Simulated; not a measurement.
**C₂H₃F₂O (SMILES O[C+](F)CF) (charge +1): density, localisation and related maps**

```xyz
8

C    -0.6360    0.3473    1.0939
C     0.6870    0.1683    0.4405
F    -0.6282   -0.2146    2.3081
F     1.6030   -0.4504    1.0603
O     0.9087    0.6201   -0.7134
H    -0.8437    1.4390    1.1314
H    -1.4016   -0.0999    0.4230
H     1.8133    0.4565   -1.0715
```

Geometry: r2SCAN-D4/def2-SVP.

Level of theory: isolated molecule in a Gaussian basis; Kohn-Sham density functional theory, functional PBE0.

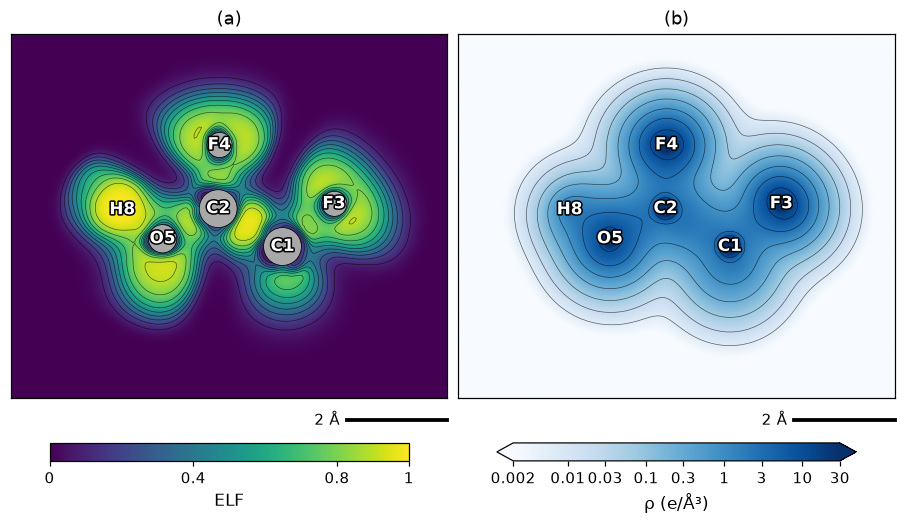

Figure 1. (a) electron localisation function; (b) total electron density on the plane of atoms C1, C2 and F4. Grey discs cover the atomic cores in the ELF map.

> Describe what can be read from this map.

The plane passes through C, F, O and H nuclei.
C–O (1.26 Å): ρ is about 3 e/Å³ halfway; the ELF peaks at about 0.90 between the atoms, as expected for a polar covalent bond.
C–F (1.27 Å): the density is about 2.9 e/Å³ at the midpoint; the ELF peaks at about 0.85 between the atoms, as expected for a polar covalent bond.
C–C (1.49 Å): ρ is about 1.9 e/Å³ halfway; the ELF peaks at about 1 between the atoms; a covalent bond.
O–H (0.99 Å): the density is about 3.7 e/Å³ at the midpoint; the ELF climbs to about 1 towards the hydrogen, as it does in any bond to H (an ordinary covalent bond to hydrogen).
C–F (1.34 Å): ρ is about 2.3 e/Å³ halfway, with its minimum of 1.9 e/Å³ about 0.5 Å from C; the ELF peaks at about 0.80 between the atoms (a shared but strongly polarised pair).
The ELF also peaks beside O5, F3 and F4, away from the bonds: lone-pair regions.

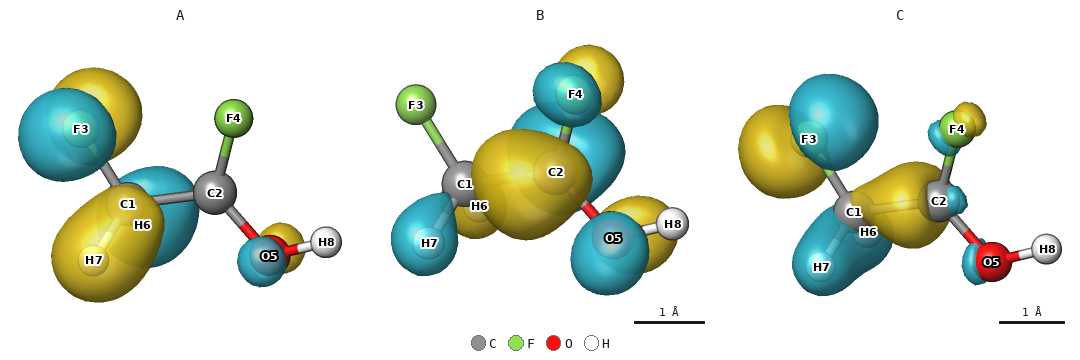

Figure 2. Three frontier orbitals at ±0.15 Å⁻³ᐟ² (yellow and cyan are the two phases), in no order.

> Which picture is the HOMO−1, the HOMO and the LUMO?

C is the HOMO−1 (−16.85 eV). It lies mainly on F3 (about 65 %), C1 (about 15 %) and C2 (about 10 %). A is the HOMO (−16.22 eV). It lies mainly on F3 (about 55 %), C1 (about 20 %), H7 (about 10 %) and H6 (about 10 %). B is the LUMO (−8.80 eV). By Hirshfeld shares it lies mainly on C2 (about 50 %), O5 (about 20 %), F4 (about 15 %) and C1 (about 10 %).

> What is the HOMO–LUMO gap?

7.42 eV between the orbital energies.

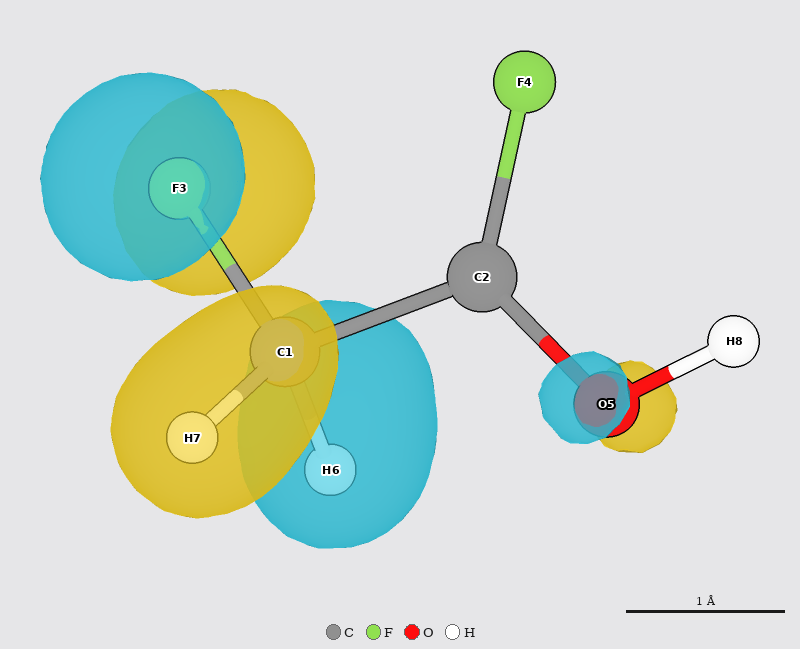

Figure 3. The HOMO at ±0.2 Å⁻³ᐟ² (yellow and cyan are the two phases), seen at a tilt.

> Describe this orbital and give its energy.

By Hirshfeld shares it lies mainly on F3 (about 55 %), C1 (about 20 %), H7 (about 10 %) and H6 (about 10 %). Its energy is −16.22 eV.

The run behind this (8 atoms in its input) took 9 s of wall time on one thread of AMD EPYC (Zen 3). The command was `dft run input.yaml --threads 1 --pin off --max-ram 2610MiB --events-out events.jsonl --progress --plain --runs-dir runs`. The host was shared, so the time is rough. The program was a development build.
